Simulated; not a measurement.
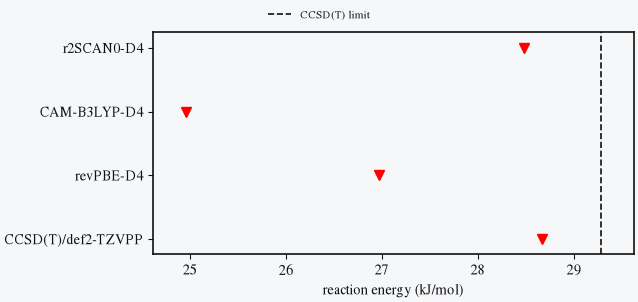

Electronic reaction energy of C₂H₈Sn (C[CH2][SnH3]) + GeNH₄F ([NH2][GeH2][F]) → CH₆FGeN (C[NH][GeH2][F]) + CH₆Sn ([CH3][SnH3]) (SMILES in brackets) at several levels (functionals in def2-TZVPP unless a basis is named), isolated molecules at PBE0-D4 triple-zeta geometries, minima by their frequencies, no zero-point or thermal terms. The line is frozen-core CCSD(T) at the basis limit (MP2 extrapolated from triple and quadruple zeta, plus CCSD(T) less MP2 in a smaller set). The distance of CCSD(T)/def2-TZVPP to the limit includes basis error. Core potentials past Kr.

Q: What range do the values span, the line included?

A: From 25.0 kJ/mol (CAM-B3LYP-D4) to 29.3 kJ/mol (CCSD(T) limit).

Q: Give the values.

A:
| level | kJ/mol | less CCSD(T) limit |
| --- | --- | --- |
| r2SCAN0-D4 | 28.5 | −0.8 |
| CAM-B3LYP-D4 | 25.0 | −4.3 |
| revPBE-D4 | 27.0 | −2.3 |
| CCSD(T)/def2-TZVPP | 28.7 | −0.6 |
| CCSD(T) limit | 29.3 | 0.0 |

Note: no scalar relativity up to krypton; outer-core shells are correlated without core-valence functions, which makes the correlated values less sure; spin-orbit coupling is left out, and with Sn it can shift these values; one conformer of each flexible molecule.
